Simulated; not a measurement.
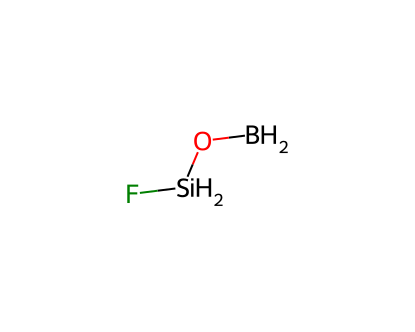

Simulated data, not a measurement (program: the program).

Skeletal drawing of a molecule.

### Transcribe the drawing into SMILES.

BO[SiH2]F

### Give the formula, hydrogens included.

BFH4OSi.

### An optimisation with PBE0-D4/def2-TZVP gave a structure of which point group?

C1. Other conformers may differ.

The PBE0-D4/def2-TZVP relaxation behind this (8 atoms in its input) needed 51 s (wall time) on 2 threads of Intel Xeon Platinum 8488C. The host was shared, and the program was a development build.
